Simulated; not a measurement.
**ReSbP: what a guessed cell relaxes into**

Where does this trial cell of ReSbP go when cell and atoms are let free?

Program: an electronic-structure code. Level of theory: DFT PBE, scalar-relativistic, plane waves, PAW. These are calculated values, not measurements.

### Step 1. The starting structure

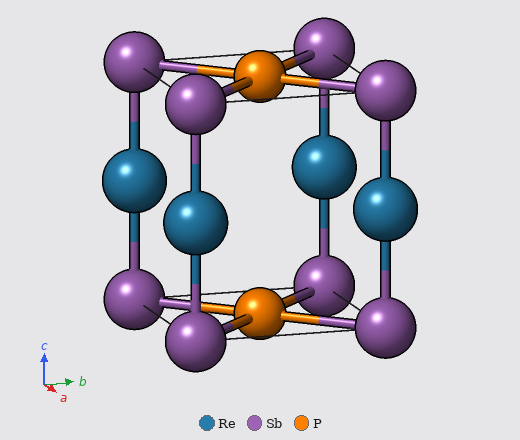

The starting structure, seen slightly off an axis (rhenium blue, antimony purple, phosphorus orange). Atoms on the faces are drawn again on the opposite ones.

Structure file:

```cif
data_structure
_symmetry_space_group_name_H-M 'P4/mmm'
_symmetry_Int_Tables_number 123
_cell_length_a 3.7455
_cell_length_b 3.7455
_cell_length_c 4.5666
_cell_angle_alpha 90.000
_cell_angle_beta 90.000
_cell_angle_gamma 90.000
_cell_volume 64.06
loop_
_atom_site_label
_atom_site_type_symbol
_atom_site_symmetry_multiplicity
_atom_site_Wyckoff_symbol
_atom_site_fract_x
_atom_site_fract_y
_atom_site_fract_z
_atom_site_occupancy
Re1 Re 1 b 0.00000 0.00000 0.50000 1
Sb1 Sb 1 a 0.00000 0.00000 0.00000 1
P1 P 1 c 0.50000 0.50000 0.00000 1
```

Recipe of the guess: random cell by space group and Wyckoff sites (P4/mmm, No. 123). The dimensions are guesses.

### Step 2. The guess as it stands, on a coarse mesh

Contents of input.yaml:

```yaml
crystal:
  lattice:
    - [3.74551685, 0.0, 0.0]
    - [0.0, 3.74551685, 0.0]
    - [0.0, 0.0, 4.56661661]
  atoms:
    - { symbol: Re, position: [0.0, 0.0, 0.5] }
    - { symbol: Sb, position: [0.0, 0.0, 0.0] }
    - { symbol: P, position: [0.5, 0.5, 0.0] }
basis:
  ecutwfc: 420
kpoints:
  mp_grid: { grid: [4, 4, 4] }
hamiltonian:
  xc: pbe
scf:
  occupations: { method: gaussian, width: 0.1 }
  lower_state_search: "off"
output:
  forces: true
  stress: true
  eigenvalues: true
```

Run with:

```console
$ dft run input.yaml --threads 1 --pin off --max-ram 2560MiB --backend cpu --events-out ev --progress --plain --runs-dir out
```

The program printed (excerpt; [...] marks lines left out):

```text
[...]
SCF converged after 7 iterations
Free energy (F): -18100.438486 eV
[...]
E sigma→0 (E₀):  -18100.426326 eV
Entropy (-TS):   -0.024322 eV (-8.107 meV/atom)
Fermi energy:    12.177700 eV
[...]
--- Forces (eV/Å), atoms counted from 1 ---
  atom   1  Re     0.00000000     0.00000000     0.00000000
  atom   2  Sb     0.00000000     0.00000000     0.00000000
  atom   3  P      0.00000000    -0.00000000     0.00000000
[...]
--- Stress (GPa, compression-positive) ---
       -0.746099       0.000000       0.000000
        0.000000      -0.746099       0.000000
        0.000000       0.000000      71.532862
  P = ⅓ Tr σ = 23.3469 GPa (233.469 kbar)
--- Band table (eV; the first three rows and the last of 18) ---
  k-point 0: bands = ["-67.2446", "-29.4625", "-29.1877", "-29.1877", "-17.2816", "-17.0938", "-17.0896", "-17.0375", "-17.0375", "-1.9763", "5.7356", "8.3543", "8.4010", "8.4010", "9.8507", "10.5680", "11.3119", "11.3119", "12.5421", "14.9524", "15.6282", "15.9860"]
[...]
```

It took 3.1 s on 1 thread of Arm Neoverse N1, shared host; peak memory 0.32 GiB.

Read-out: pressure 23.3 GPa, largest force 0.00 eV/Å, gap on this mesh none (metal). A cheap, loose relaxation comes first.

(Continued in part 2 of 3.)
